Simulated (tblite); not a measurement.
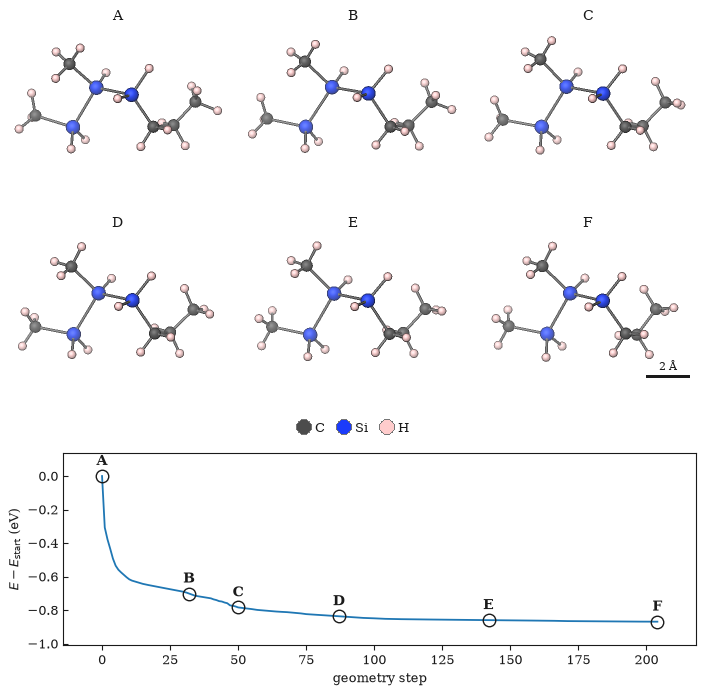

Frames of a relaxation of C5H18Si3, marked on the history of the run. A ball-and-stick model, seen at a tilt.

Computed with GFN2-xTB geometry optimisation, gas phase in tblite. 

Describe the path.

An H atom moves most after the best rigid fit: 1.58 Å. By element the largest moves are H 1.58 Å, C 0.55 Å, Si 0.41 Å. Near-neighbour distances that change, for instance: Si–Si 2.215 → 2.332 Å, C–Si 1.829 → 1.907 Å, C–H 1.137 → 1.091 Å, C–Si 1.867 → 1.910 Å. Bond angles that change, for instance: Si–Si–H 106.4° → 113.2°, Si–Si–H 108.9° → 115.2°, Si–Si–C 106.4° → 112.2°. Among other motions, groups turn about C–Si by about 50°, C–C by about 45°, C–Si by about 25°. After 204 geometry steps the energy has fallen by 0.869 eV. From step 0 to 32: an H atom moves most (0.35 Å), energy −0.701 eV. From step 32 to 50: H atoms move most (0.52 Å), energy −0.082 eV. From step 50 to 87: H atoms move most (0.41 Å), energy −0.053 eV. From step 87 to 142: an H atom moves most (0.43 Å), energy −0.023 eV. From step 142 to 204: an H atom moves most (0.36 Å), energy −0.009 eV.

Cost: the GFN2-xTB geometry optimisation behind this (26 atoms in its input) took 4.5 s of wall time on one thread of Arm Neoverse N1, with a peak memory of 0.18 GiB. The host was shared with other jobs, which can slow a run.
